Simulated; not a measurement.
Run report: C₃H₄F₂O, single-point calculation

C₃H₄F₂O, SMILES CC(F)=C(O)F, set up with RKS SPW92/def2-TZVPPP.

The geometry comes from this level: PBE0-D4/def2-TZVP.

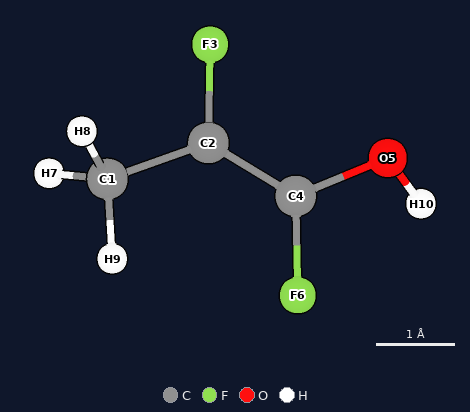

Figure 1. The structure (ball-and-stick view, seen at a tilt; atoms are numbered from 1 in the order of the input).

The input
```yaml
crystal:
  periodic: [false, false, false]
  atoms:
    - {symbol: C, position_ang: [-0.635751, -1.013369, 0.876052]}
    - {symbol: C, position_ang: [0.263288, -0.392793, -0.116947]}
    - {symbol: F, position_ang: [1.207973, -1.211771, -0.613598]}
    - {symbol: C, position_ang: [0.221011, 0.850572, -0.576440]}
    - {symbol: O, position_ang: [0.967371, 1.340101, -1.567479]}
    - {symbol: F, position_ang: [-0.675517, 1.721195, -0.089177]}
    - {symbol: H, position_ang: [-0.065743, -1.372127, 1.737817]}
    - {symbol: H, position_ang: [-1.154118, -1.871721, 0.438633]}
    - {symbol: H, position_ang: [-1.377917, -0.295768, 1.221985]}
    - {symbol: H, position_ang: [1.332304, 2.194381, -1.307947]}
basis:
  gaussian: {orbitals: def2-TZVPPP}
hamiltonian: {xc: {name: SPW92}}
output: {forces: true}
```

Machine: 4 threads of Arm Neoverse V1, 23 GiB of memory available, shared host.

Command:
```bash
dft run in.yaml --threads 4 --pin off --events-out ev --progress --plain --max-ram 10444MiB
```

What the program printed
```
Error: [file] can't be read: No such file or directory (os error 2)
```

What the run reported

| quantity | value |
| --- | --- |
| outcome | refused by the program |

What went wrong

A setting was made wrong on purpose: basis. The program refused the input: “[file] can't be read: No such file or directory (os error 2)”

Cost: the run behind this (10 atoms in its input) lasted 0.05 s of wall time on 4 threads of Arm Neoverse V1. The machine was shared, and the program was a development build.
